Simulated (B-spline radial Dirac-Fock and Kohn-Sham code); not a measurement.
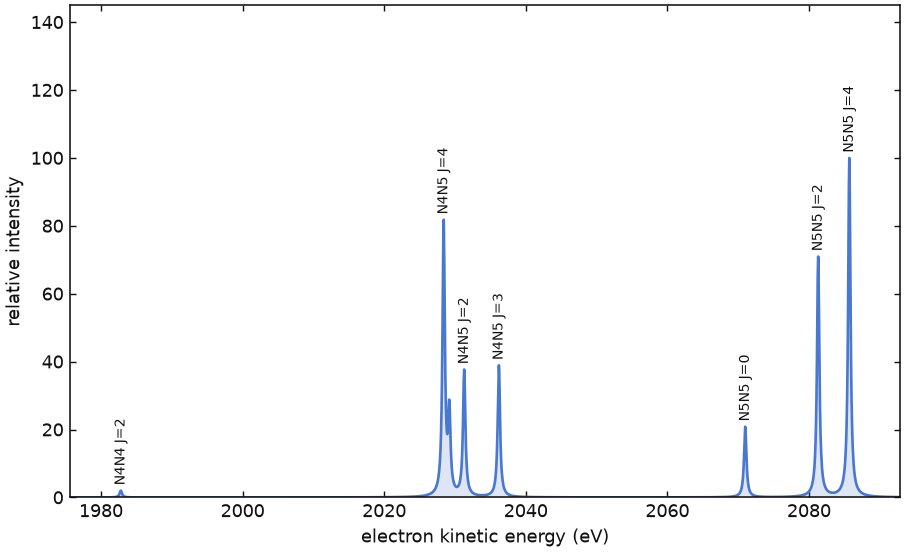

The Auger multiplet of an M5 hole with both final holes in N45, lines labelled by the leading pair of holes and J, broadened by 0.40 eV full width. Kinetic energies count from the vacuum level; very weak lines are left out. Lines are named by their largest jj component, which in light atoms can differ from the customary names. It refers to Am⁶⁺, configuration [Rn] 5f3. Method: Dirac–Fock ΔSCF energies in intermediate coupling of the two holes, Coulomb rates, valence shells as spectators (computed with a radial B-spline solver).

**How wide is the M5 level from this decay?**

0.534 eV from this multiplet.

**Which line is strongest?**

M5-N5N5 J=4 at 2.086 keV, 27 % of the multiplet.

**Which of the lines shown has the highest kinetic energy, and why?**

M5-N5N5 J=4 at 2.086 keV: its two-hole final state is the least tightly bound of those shown, so the most energy is left to the electron.
